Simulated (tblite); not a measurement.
**Geometry relaxation of C$_{4}$H$_{7}$NS$_{2}$Si (part 1 of 4)**

The run: geometry relaxation of C$_{4}$H$_{7}$NS$_{2}$Si. Method and program: GFN2-xTB geometry optimisation, gas phase (tblite 0.8.0).

It belongs to a series of runs on one base structure; here: constitutional isomer.

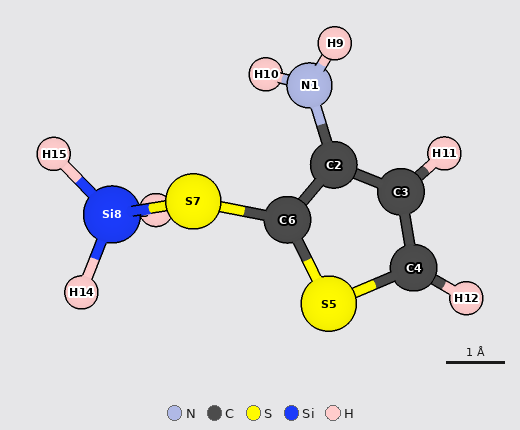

Fig. 1: The structure as given in the input (ball-and-stick view, seen on its broad side; atoms are numbered from 1 in the order of the input).

The input
```
{"job": {"kind": "relax", "xc": "GFN2-xTB", "basis": "xTB"}, "charge": 0, "multiplicity": 1}
N     -0.756100     1.568400     0.824700
C     -1.021800     0.345000     0.099900
C     -2.059500    -0.482600     0.356000
C     -2.143100    -1.579700    -0.425600
S     -0.714700    -1.498300    -1.505300
C     -0.185100    -0.085200    -0.892700
S      1.303800     0.797600    -1.443400
Si     2.921400     0.059700    -0.221600
H     -1.347000     2.409700     0.697500
H      0.055500     1.528100     1.484000
H     -2.823000    -0.253800     1.132800
H     -2.942300    -2.351300    -0.336600
H      2.314000    -0.602400     0.959800
H      3.594200    -0.983000    -0.991700
H      3.799100     1.135700     0.240300
```

The first line tells a small driver script what to run in tblite; the rest is the geometry in Å.

Run on 1 CPU thread, shared host.

Command:
```bash
OMP_NUM_THREADS=1 python <driver script> task.json out
```

The program's output
```
step      E/eV     max force
  0    -632.31314    4.709
  1    -632.80099    1.587
  2    -632.88787    0.871
  3    -632.93419    0.573
  4    -632.97882    0.625
  5    -633.01155    0.581
  6    -633.03767    0.487
  7    -633.06393    0.661
  8    -633.10558    0.899
  9    -633.14974    0.792
 10    -633.20747    0.597
 11    -633.24446    0.454
 12    -633.26506    0.355
 13    -633.27872    0.299
 14    -633.29092    0.362
 15    -633.29827    0.752
 16    -633.31219    0.436
 17    -633.32293    0.503
 18    -633.33571    0.414
 19    -633.34406    0.311
 20    -633.35646    0.302
 21    -633.36769    0.266
 22    -633.37953    0.250
 23    -633.38822    0.243
 24    -633.39595    0.255
 25    -633.40519    0.289
 26    -633.41514    0.522
 27    -633.42985    0.373
 28    -633.44258    0.294
 29    -633.45693    0.337
 30    -633.46105    0.378
 31    -633.47327    0.230
 32    -633.48324    0.311
 33    -633.48709    0.187
 34    -633.49146    0.204
 35    -633.50017    0.181
 36    -633.50405    0.181
 37    -633.50509    0.287
 38    -633.50863    0.130
 39    -633.51060    0.116
 40    -633.51363    0.079
 41    -633.51500    0.088
 42    -633.51648    0.108
 43    -633.51785    0.107
 44    -633.51947    0.085
 45    -633.52043    0.068
 46    -633.52114    0.065
 47    -633.52185    0.069
 48    -633.52258    0.057
 49    -633.52310    0.050
 50    -633.52338    0.038
 51    -633.52357    0.038
 52    -633.52378    0.039
 53    -633.52402    0.050
 54    -633.52424    0.052
 55    -633.52444    0.045
 56    -633.52467    0.041
 57    -633.52501    0.060
 58    -633.52546    0.067
 59    -633.52596    0.072
 60    -633.52649    0.061
 61    -633.52714    0.066
 62    -633.52803    0.113
 63    -633.52926    0.133
 64    -633.53066    0.104
 65    -633.53172    0.060
 66    -633.53240    0.060
 67    -633.53307    0.065
 68    -633.53390    0.079
 69    -633.53472    0.077
 70    -633.53540    0.066
 71    -633.53596    0.073
 72    -633.53661    0.069
 73    -633.53732    0.066
 74    -633.53799    0.068
 75    -633.53856    0.077
 76    -633.53916    0.054
 77    -633.53982    0.056
 78    -633.54027    0.045
 79    -633.54045    0.034
 80    -633.54061    0.034
 81    -633.54083    0.062
 82    -633.54118    0.082
 83    -633.54170    0.087
 84    -633.54232    0.060
 85    -633.54295    0.072
 86    -633.54368    0.092
 87    -633.54461    0.088
 88    -633.54553    0.081
 89    -633.54595    0.076
 90    -633.54656    0.065
 91    -633.54706    0.065
 92    -633.54812    0.083
 93    -633.54954    0.094
 94    -633.55112    0.076
 95    -633.55217    0.061
 96    -633.55278    0.075
 97    -633.55317    0.099
 98    -633.55361    0.090
 99    -633.55469    0.055
100    -633.55532    0.049
101    -633.55573    0.044
102    -633.55590    0.041
103    -633.55606    0.040
104    -633.55629    0.039
105    -633.55664    0.053
106    -633.55688    0.060
107    -633.55705    0.033
108    -633.55715    0.024
109    -633.55724    0.022
110    -633.55733    0.022
111    -633.55741    0.021
112    -633.55748    0.018
113    -633.55754    0.020
114    -633.55760    0.018
115    -633.55767    0.022
116    -633.55772    0.016
117    -633.55776    0.010
```

Trajectory as extended XYZ (Å, eV, eV/Å), 53 of the 118 frames kept, from step=0 to step=117
```
15
Properties=species:S:1:pos:R:3:forces:R:3 step=0 energy=-632.31314
N    -0.7561    1.5684    0.8247    0.2550  -0.6690   0.1780
C    -1.0218    0.3450    0.0999    2.1910   4.0130   1.1270
C    -2.0595   -0.4826    0.3560   -3.1220  -0.8380   1.5020
C    -2.1431   -1.5797   -0.4256    0.4240  -0.4550  -0.5520
S    -0.7147   -1.4983   -1.5053   -1.7840  -3.5290  -1.1070
C    -0.1851   -0.0852   -0.8927    1.4510   2.2420   0.8450
S     1.3038    0.7976   -1.4434   -0.6700  -0.2950   0.1340
Si    2.9214    0.0597   -0.2216   -0.2190  -0.5560   0.5790
H    -1.3470    2.4097    0.6975    0.9590  -1.2910   0.3620
H     0.0555    1.5281    1.4840   -1.4010   0.5180  -1.1750
H    -2.8230   -0.2538    1.1328    0.7150  -0.1810  -0.6610
H    -2.9423   -2.3513   -0.3366    1.3210   0.6680  -0.5980
H     2.3140   -0.6024    0.9598    0.0630   0.2530  -0.3280
H     3.5942   -0.9830   -0.9917    0.0440   0.1430  -0.0460
H     3.7991    1.1357    0.2403   -0.2270  -0.0200  -0.2610
15
Properties=species:S:1:pos:R:3:forces:R:3 step=2 energy=-632.88787
N    -0.7518    1.5662    0.8357   -0.1910  -0.3830   0.0330
C    -0.9951    0.4011    0.1177   -0.1550  -0.0970   0.0310
C    -2.0942   -0.4911    0.3652    0.1550   0.7630   0.0910
C    -2.1315   -1.5778   -0.4302    0.2470   0.1000  -0.0710
S    -0.7543   -1.5664   -1.5213   -0.3380  -0.1870   0.2300
C    -0.1628   -0.0477   -0.8728   -0.1670  -0.3890   0.1170
S     1.2905    0.7911   -1.4406   -0.1160  -0.1330   0.0750
Si    2.9159    0.0457   -0.2084   -0.0970  -0.2110   0.0990
H    -1.3228    2.3774    0.7077    0.1040  -0.0720   0.1950
H     0.0267    1.5436    1.4583    0.1540   0.4610  -0.0090
H    -2.8184   -0.2559    1.1284   -0.0060  -0.0880  -0.0680
H    -2.9087   -2.3377   -0.3543    0.7130   0.1460  -0.4780
H     2.3145   -0.5965    0.9530   -0.1120   0.0420   0.0350
H     3.5955   -0.9789   -0.9930    0.0480   0.0990  -0.0420
H     3.7921    1.1348    0.2326   -0.2400  -0.0510  -0.2380
15
Properties=species:S:1:pos:R:3:forces:R:3 step=4 energy=-632.97882
N    -0.7597    1.5495    0.8479   -0.0990  -0.0820   0.2970
C    -0.9994    0.4023    0.1204    0.2980   0.0120  -0.1490
C    -2.0906   -0.4604    0.3598   -0.5300   0.0490   0.3270
C    -2.1120   -1.5562   -0.4262   -0.1400  -0.0070   0.0380
S    -0.7810   -1.5910   -1.5105    0.4430   0.3110   0.0130
C    -0.1677   -0.0657   -0.8624    0.0060  -0.4050  -0.1540
S     1.2797    0.7797   -1.4344   -0.0690  -0.2090   0.1140
Si    2.9080    0.0298   -0.2007   -0.0990  -0.0030  -0.1520
H    -1.3113    2.3653    0.7221   -0.1810   0.2150   0.0270
H     0.0297    1.5769    1.4494    0.4230   0.2670   0.0050
H    -2.8220   -0.2598    1.1276    0.0390   0.0150  -0.1090
H    -2.8583   -2.3287   -0.3890    0.2170  -0.0800  -0.2330
H     2.3063   -0.5933    0.9553   -0.1880  -0.0840   0.2170
H     3.5992   -0.9719   -0.9963    0.0670   0.0070  -0.0590
H     3.7746    1.1314    0.2151   -0.1880  -0.0080  -0.1810
15
Properties=species:S:1:pos:R:3:forces:R:3 step=7 energy=-633.06393
N    -0.7770    1.5306    0.9035   -0.0740   0.0840   0.4130
C    -0.9865    0.4031    0.1209   -0.1590   0.0440   0.3240
C    -2.1138   -0.4315    0.3619    0.2420  -0.2000  -0.1970
C    -2.1027   -1.5291   -0.4207   -0.0450  -0.1940  -0.2450
S    -0.7648   -1.5929   -1.4996    0.1140  -0.0610  -0.0100
C    -0.1668   -0.1068   -0.8557    0.1380   0.5420   0.3520
S     1.2642    0.7468   -1.4202    0.1440   0.0340  -0.1490
Si    2.8860    0.0071   -0.2028   -0.0480  -0.1460   0.0990
H    -1.3119    2.3652    0.7389    0.0800  -0.1410  -0.0640
H     0.0742    1.6411    1.4257    0.1540   0.0860  -0.4610
H    -2.8364   -0.2549    1.1292   -0.1410   0.1650   0.0610
H    -2.7934   -2.3377   -0.4493   -0.2570  -0.2140   0.0140
H     2.2792   -0.5971    0.9767   -0.0350  -0.0080  -0.0260
H     3.6106   -0.9650   -1.0064    0.0120  -0.0440  -0.0090
H     3.7348    1.1291    0.1759   -0.1250   0.0540  -0.1020
15
Properties=species:S:1:pos:R:3:forces:R:3 step=9 energy=-633.14974
N    -0.7984    1.5189    0.9988    0.0620   0.0080   0.1150
C    -0.9790    0.4110    0.1491   -0.5050  -0.1440   0.4990
C    -2.1300   -0.4305    0.3573    0.4880  -0.1730  -0.1910
C    -2.1046   -1.5268   -0.4395    0.1500  -0.1090  -0.1840
S    -0.7211   -1.5849   -1.4913   -0.4040  -0.0030   0.3140
C    -0.1527   -0.1005   -0.8216   -0.1130   0.5440   0.4930
S     1.2647    0.7174   -1.4202    0.2650   0.3480  -0.2960
Si    2.8608   -0.0246   -0.2008    0.2100  -0.1800   0.2530
H    -1.3132    2.3613    0.7461    0.3200  -0.3930   0.0440
H     0.1388    1.7081    1.3601   -0.3570  -0.0500  -0.7050
H    -2.8598   -0.2339    1.1315    0.1320  -0.0160  -0.3160
H    -2.7647   -2.3710   -0.5020   -0.1410   0.1610   0.1110
H     2.2474   -0.6045    0.9991    0.0750   0.0380  -0.2130
H     3.6231   -0.9645   -1.0173   -0.0860  -0.0440   0.0980
H     3.6844    1.1326    0.1288   -0.0960   0.0130  -0.0210
15
Properties=species:S:1:pos:R:3:forces:R:3 step=11 energy=-633.24446
N    -0.8077    1.5154    1.0537   -0.0670  -0.3020  -0.0940
C    -0.9929    0.4115    0.1920   -0.0200  -0.1830   0.0890
C    -2.1230   -0.4542    0.3536    0.0540   0.0400   0.1430
C    -2.1053   -1.5414   -0.4621    0.0930   0.1000   0.1850
S    -0.7038   -1.5672   -1.4741   -0.1270   0.2920   0.2480
C    -0.1471   -0.0586   -0.7805   -0.0900  -0.0880  -0.0280
S     1.2827    0.7235   -1.4369   -0.0380   0.1420   0.1100
Si    2.8607   -0.0449   -0.1905    0.1250   0.0510  -0.0220
H    -1.3023    2.3438    0.7467    0.0460  -0.0410   0.0530
H     0.1587    1.7302    1.2840   -0.1110  -0.0300  -0.4390
H    -2.8628   -0.2226    1.1121    0.0910  -0.2160  -0.3230
H    -2.7789   -2.3849   -0.5111    0.0880   0.3450   0.0300
H     2.2361   -0.6088    0.9998    0.0230  -0.0230  -0.0960
H     3.6240   -0.9709   -1.0165   -0.0580  -0.0950   0.0950
H     3.6572    1.1372    0.1079   -0.0090   0.0090   0.0500
15
Properties=species:S:1:pos:R:3:forces:R:3 step=14 energy=-633.29092
N    -0.8181    1.4930    1.0753    0.2750   0.1820  -0.0110
C    -0.9947    0.3974    0.2167    0.0880   0.0420  -0.0730
C    -2.1140   -0.4606    0.3642   -0.0190   0.0270   0.0840
C    -2.0952   -1.5364   -0.4529    0.0810  -0.0070   0.0170
S    -0.7028   -1.5403   -1.4526    0.1270  -0.1480  -0.2370
C    -0.1485   -0.0466   -0.7646    0.0840  -0.0280  -0.0460
S     1.2831    0.7386   -1.4265   -0.0750   0.0790   0.2090
Si    2.8683   -0.0483   -0.1900   -0.0500   0.0770  -0.0680
H    -1.2956    2.3268    0.7540   -0.1990  -0.0450   0.0510
H     0.1613    1.7383    1.1999   -0.0020  -0.0810  -0.1980
H    -2.8684   -0.2376    1.0828   -0.2950  -0.0420   0.2050
H    -2.7769   -2.3590   -0.5154   -0.0920   0.0350  -0.0040
H     2.2324   -0.6136    0.9906    0.0150  -0.0330  -0.0400
H     3.6197   -0.9859   -1.0071   -0.0140  -0.1120   0.0380
H     3.6449    1.1423    0.1036    0.0780   0.0560   0.0730
15
Properties=species:S:1:pos:R:3:forces:R:3 step=16 energy=-633.31219
N    -0.8152    1.4866    1.0761    0.3480   0.2500  -0.0800
C    -0.9879    0.3905    0.2223   -0.1750   0.0850   0.0280
C    -2.1097   -0.4623    0.3790   -0.0030  -0.0100  -0.0460
C    -2.0839   -1.5329   -0.4414    0.0810  -0.0800  -0.1520
S    -0.6959   -1.5309   -1.4561   -0.0610  -0.3280  -0.1820
C    -0.1454   -0.0458   -0.7652   -0.0060   0.0280   0.1370
S     1.2772    0.7565   -1.4035    0.0400   0.1920   0.0390
Si    2.8725   -0.0399   -0.1965    0.0000  -0.0320   0.0640
H    -1.3064    2.3165    0.7604   -0.1940  -0.0920   0.0820
H     0.1669    1.7320    1.1420    0.1270   0.0680  -0.0620
H    -2.8894   -0.2537    1.0776   -0.1400   0.0210   0.2070
H    -2.7854   -2.3355   -0.5119   -0.0730  -0.0830  -0.0420
H     2.2346   -0.6186    0.9801    0.0360   0.0010  -0.0550
H     3.6145   -1.0037   -0.9971   -0.0370  -0.0270   0.0310
H     3.6490    1.1491    0.1122    0.0590   0.0060   0.0320
15
Properties=species:S:1:pos:R:3:forces:R:3 step=18 energy=-633.33571
N    -0.7975    1.4943    1.0745    0.3570   0.0490  -0.2030
C    -0.9913    0.3930    0.2275   -0.0860  -0.0400   0.0060
C    -2.1129   -0.4646    0.3868   -0.0980  -0.0560  -0.0690
C    -2.0733   -1.5344   -0.4426   -0.1550  -0.0370  -0.0140
S    -0.6915   -1.5428   -1.4685   -0.0640   0.1070   0.1760
C    -0.1437   -0.0479   -0.7573   -0.0790  -0.0800   0.0430
S     1.2741    0.7790   -1.3835   -0.0300   0.1120   0.0400
Si    2.8741   -0.0373   -0.1975    0.0740   0.0060   0.0520
H    -1.3278    2.3049    0.7716   -0.0640  -0.0520   0.1460
H     0.1906    1.7399    1.0970   -0.0980   0.1380  -0.0820
H    -2.9115   -0.2632    1.0863    0.2150  -0.0620  -0.0910
H    -2.7921   -2.3267   -0.5164    0.0420  -0.0300  -0.0420
H     2.2361   -0.6228    0.9718    0.0100  -0.0100   0.0100
H     3.6092   -1.0169   -0.9890   -0.0530   0.0290   0.0230
H     3.6531    1.1535    0.1173    0.0280  -0.0720   0.0040
15
Properties=species:S:1:pos:R:3:forces:R:3 step=20 energy=-633.35646
N    -0.7641    1.4996    1.0617    0.0210  -0.0630  -0.1870
C    -0.9982    0.3902    0.2375    0.1340  -0.0460  -0.0350
C    -2.1191   -0.4701    0.3933   -0.0200   0.0280  -0.0620
C    -2.0685   -1.5356   -0.4417   -0.2210   0.0270   0.0150
S    -0.6908   -1.5453   -1.4678    0.0290   0.2130   0.2120
C    -0.1458   -0.0529   -0.7435    0.0130  -0.0220  -0.0660
S     1.2662    0.8153   -1.3512   -0.0830  -0.0940   0.1010
Si    2.8811   -0.0332   -0.1961   -0.0320   0.0340  -0.0060
H    -1.3550    2.2828    0.7980    0.0860  -0.0350   0.2180
H     0.2180    1.7620    1.0179   -0.1510   0.1820  -0.1170
H    -2.9265   -0.2829    1.0866    0.2330  -0.0320  -0.0860
H    -2.7974   -2.3131   -0.5257   -0.0140  -0.1560  -0.0490
H     2.2383   -0.6295    0.9607   -0.0170  -0.0190   0.0960
H     3.5980   -1.0345   -0.9758   -0.0340   0.0600  -0.0300
H     3.6592    1.1552    0.1242    0.0560  -0.0750  -0.0050
15
Properties=species:S:1:pos:R:3:forces:R:3 step=22 energy=-633.37953
N    -0.7311    1.5008    1.0458   -0.1560  -0.0270  -0.0050
C    -0.9986    0.3862    0.2470    0.1660  -0.0090  -0.0590
C    -2.1254   -0.4699    0.3904    0.1450   0.0830  -0.0120
C    -2.0787   -1.5335   -0.4446   -0.0530   0.0400  -0.0490
S    -0.6899   -1.5393   -1.4510    0.0920  -0.0560  -0.0710
C    -0.1466   -0.0587   -0.7297    0.1170   0.0620  -0.0990
S     1.2547    0.8371   -1.3187    0.0190  -0.1580   0.0430
Si    2.8818   -0.0335   -0.1917   -0.1350   0.0110   0.0020
H    -1.3713    2.2591    0.8403    0.0450   0.0400   0.2250
H     0.2341    1.8051    0.9380   -0.1910   0.0690  -0.1450
H    -2.9237   -0.2985    1.0832   -0.0360   0.0800   0.1230
H    -2.7953   -2.3179   -0.5460   -0.0890  -0.1480  -0.0010
H     2.2358   -0.6363    0.9606   -0.0020  -0.0060   0.1070
H     3.5871   -1.0426   -0.9687   -0.0190   0.0490  -0.0730
H     3.6628    1.1501    0.1232    0.0960  -0.0300   0.0120
```

Time and hardware: the GFN2-xTB geometry optimisation behind this (15 atoms in its input) took 1 s (wall time) on one thread of Arm Neoverse V1, with a peak memory of 0.18 GiB. The machine was shared with other jobs, which can slow a run.
